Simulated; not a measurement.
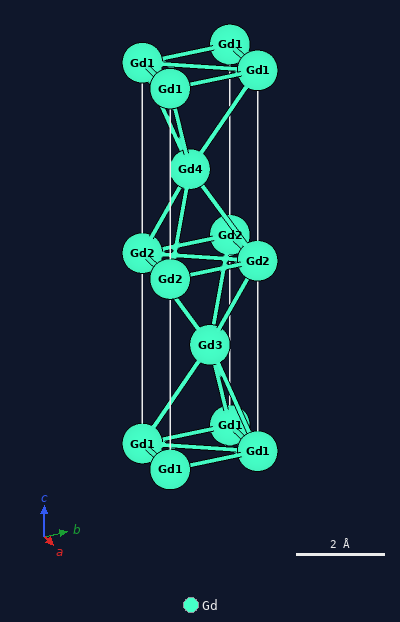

**Figure 1.** The input geometry (ball-and-stick view of the cell of the calculation, seen slightly off an axis; atoms are numbered from 1 in the order of the input). An atom can appear more than once, as a periodic image. Near neighbours in the periodic cell (some may lie outside the picture): Gd has 12 Gd at 2.73 to 2.74 Å.

## Single-point calculation, with input and output: Gd

System: Gd (P6₃/mmc, 4 atoms in the cell).
Method: DFT, PBE, all-electron LAPW, scalar-relativistic, spin-polarised.

It belongs to a series of runs on one base structure; here: dhcp relaxed under pressure, LAPW. Figures and captions count atoms from 1; the log counts them from 0 in places.

### Input file
```yaml
crystal:
  lattice:
    - [2.74029678, 0.0, 0.0]
    - [-1.37014839, 2.3731666254, 0.0]
    - [0.0, 0.0, 8.9034341939]
  atoms:
    - { symbol: Gd, position: [0.0, 0.0, 0.0], spin: 7.0 }
    - { symbol: Gd, position: [0.0, 0.0, 0.5], spin: 7.0 }
    - { symbol: Gd, position: [0.3333333333, 0.6666666667, 0.25], spin: 7.0 }
    - { symbol: Gd, position: [0.6666666667, 0.3333333333, 0.75], spin: 7.0 }
magnetization:
  spin_polarized: true
kpoints:
  mp_grid: { grid: [13, 13, 4] }
scf:
  occupations: { method: fermi_dirac, width: 0.08 }
hamiltonian:
  xc: pbe
  pseudopotentials: { kind: all_electron, lapw: { basis_error: 0.0005 } }
output:
  forces: true
  stress: true
  eigenvalues: true
  populations: true
```

Run on 2 threads of Arm Neoverse V2, 112 GiB of memory available, shared host.

Launch command:
```bash
dft run input.yaml --threads 2 --pin off --max-ram 7168MiB --backend cpu --events-out ev --progress --plain --runs-dir out
```

### What the program printed
```
Gd: projections on atomic orbitals take those of the free atom 1s2 2s2 2p6 3s2 3p6 3d10 4s2 4p6 4d10 4f7 5s2 5p6 5d1 6s2, of charge +0.00 (hamiltonian.pseudopotentials.projection_atoms)
LAPW: plane waves up to 9.292 Å⁻¹, error target 5.0e-4 eV per atom; small_component_spin mean_spin; Gd in spheres of 1.365 Å, 36 of its electrons in bands, Dirac shells [] (how accurate: hamiltonian.pseudopotentials.lapw.basis_error, Limitations)
Engine: dft, aarch64-unknown-linux-gnu
Pseudopotentials: kind: all_electron
Pseudopotential: Gd, LAPW, valence charge 36, lapw/all_electron/scalar/gaussian/Gd, Koelling and Harmon's equation, gaussian nucleus
Functional definition: PBE
  parameter kappa = 0.804
  parameter beta = 0.06672455060314922
  exchange = pbe_x(kappa = kappa, mu = beta*pi^2/3)
  correlation = pbe_c(beta = beta)
Crystal: 4 atoms, lattice volume = 57.901 Å³
Basis set: ecut = 328.98649737730983 eV, 753 PW (Γ), exchange–correlation at level 2
Bands: 104, of which v1, the nominal top of the filled ones, is band 72 counted from 1 (71 counted from 0)
Symmetry: 24 space group operations
Space group: P63/mmc (ITA 194), of the structure as read, at distance tolerance 3.9e-5 Å
Magnetic group: BNS 194.263 (UNI 1493), of the structure as read, at distance tolerance 3.9e-5 Å
k-points: 63 of 676
Non-local potential: Gd, projectors of the file, none
Initial density: superposition of atomic densities (chi_scale 0.1, normalization cell)
Starting moments: Σ|m| = 28 μB on 4 of 4 sites
Initial wavefunctions: plane waves of lowest kinetic energy (no species holds an atomic orbital)
Functional: x = pbe(κ = 0.804, μ = 0.2195149727645171), c = pbe(β = 0.06672455060314922)
iter 1 solved again at ethr=4.04e-5 eV; its pass at ethr=1.00e-1 eV (dr2=5.82e-2 eV) is discarded
SCF iter   1: F=—  HF=-1226760.855317 eV  |F-HF|=—  |Δ(HF+E_count)|=         —  Δρ=1.55e-2 (↑1.55e-2 ↓1.32e-2)  dr2=5.85e-2  dr2_m=8.77e-2  M=26.678 μB ∫|m|=26.682 μB  β_m=0.30  ethr=4.04e-5  ⟨swp⟩=3.1  Hψ=86073  notcnv=0
Mixer restart at iter 1: flushing history
preconditioner: auto → Kerker (q_TF=auto, 3.176 Å⁻¹)  [metal: Δε(μ)=0.018 eV  Ē_g=14.919 eV  σ=0.080 eV  W_gap=0.06  n_scr=38 (ndim 8)  ℏωp=39.0 eV  f_vac=0.000  D(μ)=4.01/eV (n_scr^D=52)]
spin=Collinear: Kerker preconditioning applied to the charge; magnetization (m = ρ↑ − ρ↓) channel mixes plain (no charge-response kernel on spin).
SCF iter   2: F=—  HF=-1226760.632158 eV  |F-HF|=—  |Δ(HF+E_count)|=   2.23e-1  Δρ=1.02e-2 (↑1.02e-2 ↓9.53e-3)  dr2=3.20e-2  dr2_m=4.09e-2  M=26.698 μB ∫|m|=26.702 μB  β_m=0.52  ethr=4.04e-5  ⟨swp⟩=2.1  Hψ=37631  notcnv=0
SCF iter   3: F=—  HF=-1226760.606299 eV  |F-HF|=—  |Δ(HF+E_count)|=   2.59e-2  Δρ=3.46e-3 (↑3.46e-3 ↓3.06e-3)  dr2=9.21e-3  dr2_m=2.53e-3  M=26.666 μB ∫|m|=26.674 μB  β_m=0.46  ethr=2.22e-5  ⟨swp⟩=2.1  Hψ=37664  notcnv=0
SCF iter   4: F=—  HF=-1226760.557135 eV  |F-HF|=—  |Δ(HF+E_count)|=   4.92e-2  Δρ=1.27e-3 (↑1.11e-3 ↓1.27e-3)  dr2=2.59e-3  dr2_m=3.68e-5  M=26.709 μB ∫|m|=26.716 μB  β_m=0.56  ethr=6.40e-6  ⟨swp⟩=2.7  Hψ=37963  notcnv=0
SCF iter   5: F=—  HF=-1226760.559535 eV  |F-HF|=—  |Δ(HF+E_count)|=         —  Δρ=8.07e-4 (↑7.17e-4 ↓8.07e-4)  dr2=1.10e-3  dr2_m=6.36e-6  M=26.723 μB ∫|m|=26.730 μB  β_m=0.78  ethr=1.80e-6  ⟨swp⟩=2.0  Hψ=37594  notcnv=0
the basis was enlarged: its passes take 7.9 MiB over the memory plan, 2 of 2 planned eigensolver slots
SCF iter   6: F=—  HF=-1226760.561424 eV  |F-HF|=—  |Δ(HF+E_count)|=   1.89e-3  Δρ=2.50e-4 (↑2.39e-4 ↓2.50e-4)  dr2=1.27e-4  dr2_m=4.28e-6  M=26.739 μB ∫|m|=26.747 μB  β_m=0.79  ethr=7.63e-7  ⟨swp⟩=2.0  Hψ=37601  notcnv=0
SCF iter   7: F=—  HF=-1226760.561841 eV  |F-HF|=—  |Δ(HF+E_count)|=   4.17e-4  Δρ=1.34e-4 (↑1.31e-4 ↓1.34e-4)  dr2=7.37e-5  dr2_m=1.42e-6  M=26.745 μB ∫|m|=26.753 μB  β_m=0.60  ethr=8.80e-8  ⟨swp⟩=2.4  Hψ=37730  notcnv=0
iter 8 solved again at ethr=2.43e-9 eV; its pass at ethr=5.12e-8 eV (dr2=3.50e-6 eV) is discarded
SCF iter   8: F=—  HF=-1226760.561962 eV  |F-HF|=—  |Δ(HF+E_count)|=   1.21e-4  Δρ=5.07e-5 (↑4.47e-5 ↓5.07e-5)  dr2=3.50e-6  dr2_m=3.75e-7  M=26.750 μB ∫|m|=26.758 μB  β_m=0.79  ethr=2.43e-9  ⟨swp⟩=2.0  Hψ=62627  notcnv=0
SCF iter   9: F=—  HF=-1226760.562063 eV  |F-HF|=—  |Δ(HF+E_count)|=   1.01e-4  Δρ=2.85e-5 (↑2.05e-5 ↓2.85e-5)  dr2=9.13e-7  dr2_m=1.31e-7  M=26.755 μB ∫|m|=26.763 μB  β_m=0.89  ethr=2.43e-9  ⟨swp⟩=3.0  Hψ=39942  notcnv=0
SCF iter  10: F=—  HF=-1226760.562091 eV  |F-HF|=—  |Δ(HF+E_count)|=   2.86e-5  Δρ=1.00e-5 (↑6.21e-6 ↓1.00e-5)  dr2=1.09e-7  dr2_m=1.04e-8  M=26.758 μB ∫|m|=26.766 μB  β_m=0.95  ethr=6.34e-10  ⟨swp⟩=3.0  Hψ=39962  notcnv=0
SCF iter  11: F=—  HF=-1226760.562093 eV  |F-HF|=—  |Δ(HF+E_count)|=   2.18e-6  Δρ=1.75e-6 (↑1.75e-6 ↓1.63e-6)  dr2=5.17e-9  dr2_m=2.23e-10  M=26.759 μB ∫|m|=26.767 μB  β_m=0.83  ethr=7.56e-11  ⟨swp⟩=3.0  Hψ=39425  notcnv=0
SCF iter  12: F=-1226760.562093 eV  HF=-1226760.562093 eV  |F-HF|=3.38e-8  |Δ(HF+E_count)|=   1.07e-8  Δρ=2.24e-6 (↑1.64e-6 ↓2.24e-6)  dr2=3.74e-9  dr2_m=1.34e-9  M=26.759 μB ∫|m|=26.767 μB  ethr=2.29e-11 (applied; sched 3.59e-12)  ⟨swp⟩=2.0  Hψ=37592  notcnv=0
SCF 1 converged in 12 iterations: F = -1226760.562093 eV  dr2 = 3.74e-9
```

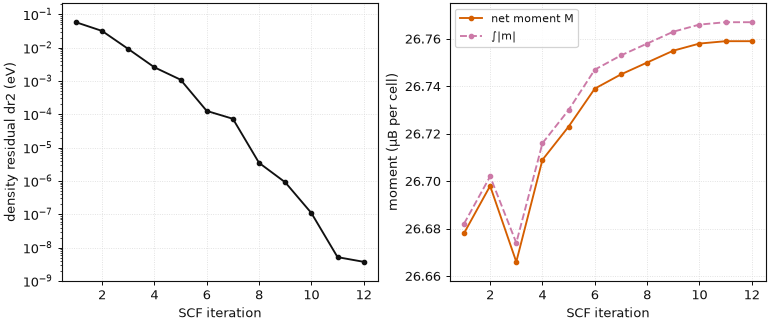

**Figure 2.** Convergence of the self-consistent field: density residual dr2 and magnetic moment against the SCF iteration. The residual falls at every step. The net moment stays at 26.8 μB per cell.

```
WARN: an SCF from antiferromagnetic starting moments (-7.00, -7.00, 7.00, 7.00 Bohr magnetons, atom by atom) was not made, by what the run has read of turns of its moments that order reads lower: the deck asks for what bars it, or types moments that do (magnetization.spin_polarized, in the input reference, names some of the keys), or the run goes by scf.lower_state_search: light, the default, which as a rule tries one only behind a close that has lost an order of both signs, or on which an open d or half-filled 4f shell of a PAW file has lost a moment that was set nearer to Hund's than to what is left; or, under a Hubbard U, one that names an f shell that the input leaves bare beside given moments, or a larger moment for a shell of low spin that is given one. standard, with a start from the atoms, tries one behind each close (in a relaxation, ahead of its steps or at their end). To set out from that order, type those moments (crystal.atoms[].spin; where shells were raised to Hund's moment, beside crystal.symmetry.detect: false) under scf.lower_state_search: light. The bands of the close that named these starting moments, or of the one ahead of a search that led to it (under cold or Methfessel-Paxton smearing those of the Gaussian ahead of it) read a cost of -108.06 meV for the turn to them, carried on from a small turn
SCF converged after 12 iterations
Magnetization: 26.7591 μB (85.3796 up, 58.6204 down)
Absolute magnetization: 26.7669 μB (∫|ρ↑−ρ↓|)
Spin contamination: 0.3120 ħ² per cell (⟨S²⟩ above its minimum at these occupations)
Per-site moments (μB) at R_I (Å): [(6.656665001580961, 1.3654231520306954), (6.656665001580961, 1.3654231520306954), (6.657676086778913, 1.3654231520306954), (6.657676086778913, 1.3654231520306954)]
Free energy (F): -1226760.562093 eV
Harris-Foulkes:  -1226760.562093 eV  (|F-HF|=3.38e-8)
Internal energy: -1226760.479377 eV  (E = F + TS)
E sigma→0 (E₀):  -1226760.520735 eV
Entropy (-TS):   -0.082717 eV (-20.679 meV/atom)
Fermi energy:    34.024200 eV
--- Per-component energies (eV) ---
  E_band       = -10934.178459
  E_kinetic    = 1333578.090748
  E_xc         = -27257.041434
  E_electrostatic = -2533081.528690  (all electrons and nuclei)
  E_smearing   = -0.082717  (= −TS)
  E_closure    = 0.000000  (closes the sum)
  E_atoms      = -1226716.715253  (free atoms, spherical and without spin; not in F)
  Σ components = -1226760.562093   (vs F -1226760.562093, Δ=0.00e0)
  Basis errors (estimates in eV, not in F): energy 1.2e-4 per atom: plane waves 9.4e-5 (4.7e-5 summed), levels above the bands 2.9e-71, relativity 1.9e-7, radial functions 2.2e-5, core shells 6.7e-10; eigenvalues (radial functions only) 1.8e-6; not estimated: angular momenta, meshes, grids; target (lapw.basis_error) 5.0e-4; muffin-tin radii Gd 1.365 Å
--- Forces (eV/Å), atoms counted from 1 ---
  atom   1  Gd     0.00000000     0.00000000     0.00000000
  atom   2  Gd    -0.00000000     0.00000000     0.00000000
  atom   3  Gd    -0.00000000    -0.00000000     0.00000000
  atom   4  Gd    -0.00000000     0.00000000     0.00000000
  max |Σ_I F_I| component: 3.70e-17 eV/Å
--- Stress (GPa, compression-positive) ---
      100.108304       0.000000       0.000000
        0.000000     100.108304       0.000000
        0.000000       0.000000     100.128396
  P = ⅓ Tr σ = 100.1150 GPa (1001.150 kbar)
--- Band table (eV; the first three rows and the last of 126) ---
  k-point 0 ↑: bands = ["-329.3310", "-329.3310", "-329.2999", "-329.2999", "-236.3905", "-236.3905", "-236.3672", "-236.3672", "-236.3672", "-236.3672", "-236.3458", "-236.3458", "-236.3458", "-236.3458", "-236.3385", "-236.3385", "-107.9202", "-107.9202", "-107.9202", "-107.9202", "-107.9097", "-107.9097", "-107.8928", "-107.8928", "-107.8928", "-107.8928", "-107.8782", "-107.8782", "-107.8782", "-107.8782", "-107.8744", "-107.8744", "-107.8744", "-107.8744", "-107.8724", "-107.8724", "-11.5221", "-10.8602", "-10.8463", "-10.0769", "8.3612", "11.2052", "11.2165", "13.9155", "13.9155", "14.3141", "14.3141", "14.3233", "14.3233", "14.7514", "14.7514", "14.8025", "29.7282", "29.7311", "29.8564", "29.9231", "30.1419", "30.2876", "30.4630", "30.4630", "30.4668", "30.4668", "30.5193", "30.5464", "30.6024", "30.6024", "30.6222", "30.6222", "30.6787", "30.8157", "30.8157", "30.8607", "30.8607", "30.9556", "31.1556", "31.1556", "31.2266", "31.2266", "31.2500", "31.2583", "31.2761", "31.2844", "32.1027", "32.1957", "35.1420", "35.1420", "35.3900", "35.3900", "35.8056", "36.4977", "36.4977", "36.9110", "36.9110", "37.3716", "37.4037", "39.8397", "39.8397", "41.3499", "41.3499", "42.3130", "43.3347", "43.3347", "45.4364", "45.4364"]
  k-point 1 ↑: bands = ["-329.3310", "-329.3310", "-329.2999", "-329.2999", "-236.3905", "-236.3905", "-236.3672", "-236.3672", "-236.3672", "-236.3672", "-236.3458", "-236.3458", "-236.3458", "-236.3458", "-236.3385", "-236.3385", "-107.9202", "-107.9202", "-107.9202", "-107.9202", "-107.9097", "-107.9097", "-107.8928", "-107.8928", "-107.8928", "-107.8928", "-107.8782", "-107.8782", "-107.8782", "-107.8782", "-107.8744", "-107.8744", "-107.8744", "-107.8744", "-107.8724", "-107.8724", "-11.4742", "-11.1200", "-10.5710", "-10.1408", "8.5656", "10.0700", "12.4498", "13.9453", "13.9453", "14.1612", "14.1612", "14.4774", "14.4806", "14.4806", "14.7173", "14.7173", "29.7317", "29.7331", "29.8609", "29.9075", "30.1701", "30.2760", "30.4740", "30.4740", "30.4764", "30.4764", "30.5141", "30.5535", "30.5736", "30.5736", "30.5843", "30.5843", "30.8757", "30.8757", "30.9148", "30.9148", "30.9382", "31.1008", "31.1202", "31.1202", "31.1809", "31.1809", "31.2510", "31.2567", "31.2777", "31.2835", "31.7835", "32.2249", "35.2721", "35.2721", "35.5200", "35.5200", "35.7102", "36.0766", "36.3016", "36.3016", "36.6727", "36.6727", "39.0928", "40.1836", "40.1836", "41.3302", "41.3302", "41.8890", "43.4440", "43.4440", "45.0028", "45.0028"]
  k-point 2 ↑: bands = ["-329.3310", "-329.3310", "-329.2999", "-329.2999", "-236.3905", "-236.3905", "-236.3672", "-236.3672", "-236.3672", "-236.3672", "-236.3458", "-236.3458", "-236.3458", "-236.3458", "-236.3385", "-236.3385", "-107.9202", "-107.9202", "-107.9202", "-107.9202", "-107.9097", "-107.9097", "-107.8928", "-107.8928", "-107.8928", "-107.8928", "-107.8782", "-107.8782", "-107.8782", "-107.8782", "-107.8744", "-107.8744", "-107.8744", "-107.8744", "-107.8724", "-107.8724", "-11.3353", "-11.3353", "-10.3179", "-10.3179", "9.1562", "9.1562", "13.6140", "13.6140", "14.0308", "14.0308", "14.0308", "14.0308", "14.6213", "14.6213", "14.6213", "14.6213", "29.7352", "29.7352", "29.8792", "29.8792", "30.2303", "30.2303", "30.4925", "30.4925", "30.4925", "30.4925", "30.5138", "30.5138", "30.5443", "30.5443", "30.5443", "30.5443", "30.9665", "30.9665", "30.9665", "30.9665", "31.0901", "31.0901", "31.0901", "31.0901", "31.2535", "31.2535", "31.2809", "31.2809", "31.4023", "31.4023", "31.6867", "31.6867", "35.5624", "35.5624", "35.5624", "35.5624", "35.6154", "35.6154", "36.2422", "36.2422", "36.2422", "36.2422", "40.7182", "40.7182", "40.8814", "40.8814", "40.8814", "40.8814", "44.0950", "44.0950", "44.0950", "44.0950"]
  k-point 62 ↓: bands = ["-323.6615", "-323.6615", "-323.6495", "-323.6495", "-230.7539", "-230.7539", "-230.7370", "-230.7370", "-230.7370", "-230.7370", "-230.7311", "-230.7311", "-230.7298", "-230.7298", "-230.7298", "-230.7298", "-102.3331", "-102.3331", "-102.3267", "-102.3267", "-102.3267", "-102.3267", "-102.3153", "-102.3153", "-102.3151", "-102.3151", "-102.3142", "-102.3142", "-102.3141", "-102.3141", "-102.3093", "-102.3093", "-102.3091", "-102.3091", "-102.3084", "-102.3084", "-6.8711", "-6.8711", "-6.7421", "-6.7421", "11.3268", "11.3268", "11.6693", "11.6693", "12.5801", "12.5801", "13.0473", "13.0473", "14.9862", "14.9862", "15.4630", "15.4630", "30.6034", "30.6034", "33.3912", "33.3912", "33.9899", "33.9899", "34.7487", "34.7487", "34.8688", "34.8688", "34.9473", "34.9473", "35.2313", "35.2313", "35.4137", "35.4137", "35.4926", "35.4926", "35.6354", "35.6354", "35.7707", "35.7707", "35.8868", "35.8868", "36.0537", "36.0537", "36.0734", "36.0734", "36.1405", "36.1405", "36.4387", "36.4387", "36.7817", "36.7817", "36.8995", "36.8995", "38.8357", "38.8357", "39.1785", "39.1785", "40.6570", "40.6570", "41.8685", "41.8685", "45.5528", "45.5528", "46.9909", "46.9909", "50.8120", "50.8120", "52.1642", "52.1642"]
--- Löwdin populations: 4 sites ---
  site symbol       q [e]    m [muB]
     0     Gd     63.9621     6.6997
     1     Gd     63.9621     6.6997
     2     Gd     63.9677     6.7078
     3     Gd     63.9677     6.7078
  spilling = 0.000549 (of n_electrons = 256.000000)
```

### File populations.tsv
```
# site	symbol	l	j	q_up	q_dn
# orbitals = lowdin
# n_electrons = 256.000000
# spilling = 0.000549
# projection_atom_Gd: 1s2 2s2 2p6 3s2 3p6 3d10 4s2 4p6 4d10 4f7 5s2 5p6 5d1 6s2
0	Gd	0_1S	-	0.999999	0.999999
0	Gd	0_2S	-	0.999948	0.999939
0	Gd	0_3S	-	0.999314	0.999194
0	Gd	0_4S	-	0.992910	0.991728
0	Gd	0_5S	-	0.903437	0.888536
0	Gd	0_6S	-	0.189254	0.168051
0	Gd	1_2P	-	3.000000	3.000000
0	Gd	1_3P	-	2.999978	2.999978
0	Gd	1_4P	-	2.998690	2.998588
0	Gd	1_5P	-	2.836727	2.771299
0	Gd	2_3D	-	4.999998	4.999998
0	Gd	2_4D	-	4.999657	4.999742
0	Gd	2_5D	-	1.509327	1.427596
0	Gd	3_4F	-	6.901655	0.386554
1	Gd	0_1S	-	0.999999	0.999999
1	Gd	0_2S	-	0.999948	0.999939
1	Gd	0_3S	-	0.999314	0.999194
1	Gd	0_4S	-	0.992910	0.991728
1	Gd	0_5S	-	0.903437	0.888536
1	Gd	0_6S	-	0.189254	0.168051
1	Gd	1_2P	-	3.000000	3.000000
1	Gd	1_3P	-	2.999978	2.999978
1	Gd	1_4P	-	2.998690	2.998588
1	Gd	1_5P	-	2.836727	2.771299
1	Gd	2_3D	-	4.999998	4.999998
1	Gd	2_4D	-	4.999657	4.999742
1	Gd	2_5D	-	1.509327	1.427596
1	Gd	3_4F	-	6.901655	0.386554
2	Gd	0_1S	-	0.999999	0.999999
2	Gd	0_2S	-	0.999950	0.999941
2	Gd	0_3S	-	0.999342	0.999226
2	Gd	0_4S	-	0.993190	0.992047
2	Gd	0_5S	-	0.907128	0.893194
2	Gd	0_6S	-	0.193362	0.171196
2	Gd	1_2P	-	3.000000	3.000000
2	Gd	1_3P	-	2.999978	2.999979
2	Gd	1_4P	-	2.998711	2.998625
2	Gd	1_5P	-	2.839520	2.778785
2	Gd	2_3D	-	4.999998	4.999998
2	Gd	2_4D	-	4.999655	4.999737
2	Gd	2_5D	-	1.512889	1.400115
2	Gd	3_4F	-	6.894042	0.397076
3	Gd	0_1S	-	0.999999	0.999999
3	Gd	0_2S	-	0.999950	0.999941
3	Gd	0_3S	-	0.999342	0.999226
3	Gd	0_4S	-	0.993190	0.992047
3	Gd	0_5S	-	0.907128	0.893194
3	Gd	0_6S	-	0.193362	0.171196
3	Gd	1_2P	-	3.000000	3.000000
3	Gd	1_3P	-	2.999978	2.999979
3	Gd	1_4P	-	2.998711	2.998625
3	Gd	1_5P	-	2.839520	2.778785
3	Gd	2_3D	-	4.999998	4.999998
3	Gd	2_4D	-	4.999655	4.999737
3	Gd	2_5D	-	1.512889	1.400115
3	Gd	3_4F	-	6.894042	0.397076
```

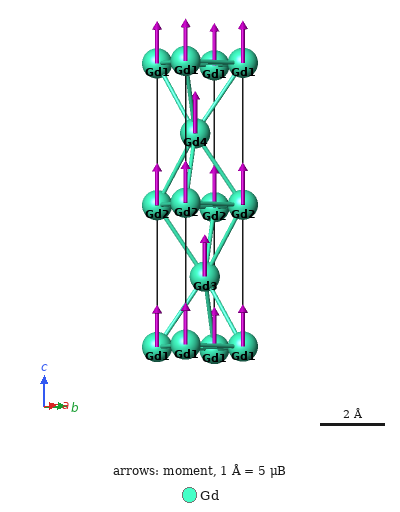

**Figure 3.** Magnetic moments of the sites as pink arrows (ball-and-stick view of the cell of the calculation, seen at an oblique angle; atoms are numbered from 1 in the order of the input); small moments hardly show. The run is collinear, so the axis drawn is arbitrary. Site moments: all 4 Gd atoms (6.66 μB). They are counted near the atoms and needn't add up to the moment of the cell.

### Key numbers

| quantity | value |
| --- | --- |
| outcome | converged |
| space group (tolerance 0.01 Å) | P6₃/mmc (194) |
| electrons in bands (core shells apart) | 144 |
| free energy | −1226760.5621 eV |
| Fermi energy | 34.024 eV |
| net moment of the cell | 26.76 μB |
| integrated absolute moment | 26.77 μB |
| pressure | 100.12 GPa |
| largest force (length of the vector) | under 0.001 eV/Å |
| wall time | 4.3 min (CPU time 8.4 min) |
| peak memory | 2 GiB |

### Remarks

The electronic state found may not be the lowest one. Warnings of the run: another magnetic order may lie lower. The cell is under a pressure of 100 GPa at this level, so it is not at its equilibrium volume.
